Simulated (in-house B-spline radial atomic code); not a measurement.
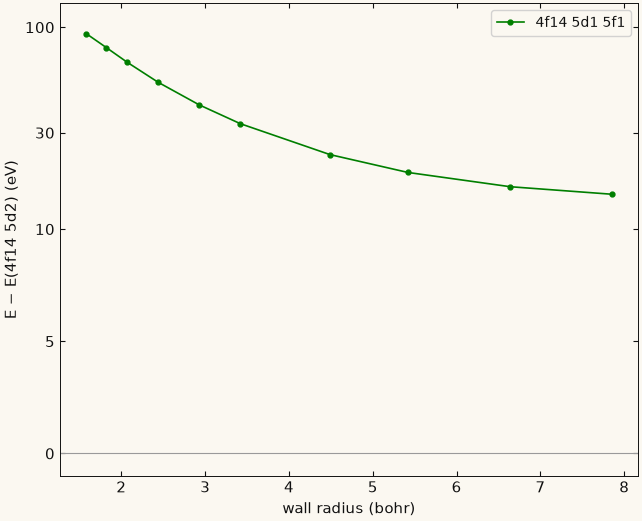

Hf²⁺ (Z = 72, 70 electrons); electrons: [Xe] 4f14 5d2. It is put inside a hard spherical wall of varying radius. All numbers are computed, not measured: non-relativistic Hartree-Fock, average of configuration, point nucleus, hard spherical wall, basis-set limit (an in-house B-spline radial code). The runs are spin-unpolarised. The plot shows the energy of another filling against the starting one at the same radius, on a scale that is linear within ±10 eV and logarithmic beyond.

### Does confinement change the order of these fillings?

Against 4f14 5d2: 4f14 5d1 5f1 lies 14.9 eV above it at 7.85 bohr and never crosses it, ending at 93.0 eV at 1.58 bohr. At the tightest wall the lowest of the fillings run is 4f14 5d2; others weren't tried.

Timing: 20 timed runs behind this needed 0.09 to 0.16 s of wall time each (median 0.12 s), on one thread (processor not recorded).
